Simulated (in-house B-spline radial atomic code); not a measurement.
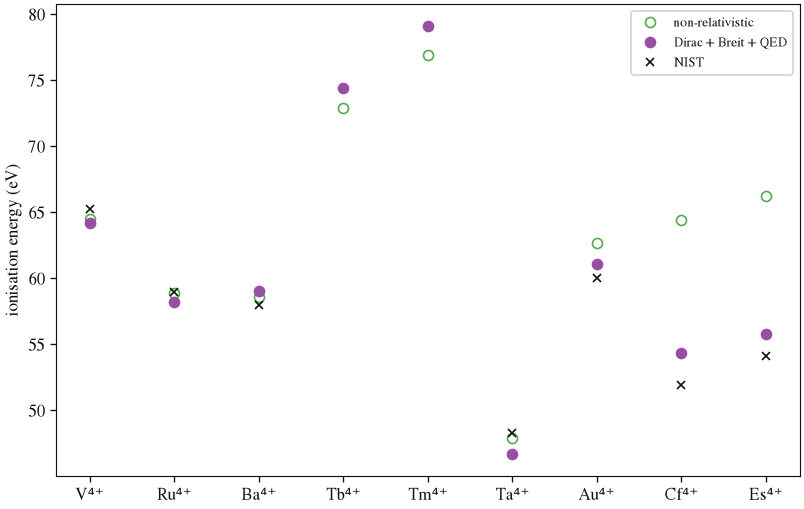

**Figure.** Ionisation energies with and without relativity, with NIST's values as crosses. It refers to V⁴⁺, Ru⁴⁺, Ba⁴⁺, Tb⁴⁺, Tm⁴⁺, Ta⁴⁺, Au⁴⁺, Cf⁴⁺ and Es⁴⁺. Computed with a radial B-spline solver: Hartree–Fock ΔSCF. Open p, d and f shells are averaged over both j, so the values don't run from ground level to ground level.

Summarise the result.

With relativity the highest value is 79.12 eV (Tm⁴⁺) and the lowest 46.68 eV (Ta⁴⁺). Relativity matters most for Es⁴⁺ ([Rn] 5f9 → [Rn] 5f8), where it lowers the value from 66.26 eV to 55.80 eV (NIST 54.10 eV, tabulated theory). Many of NIST's values for such ions are themselves theory.
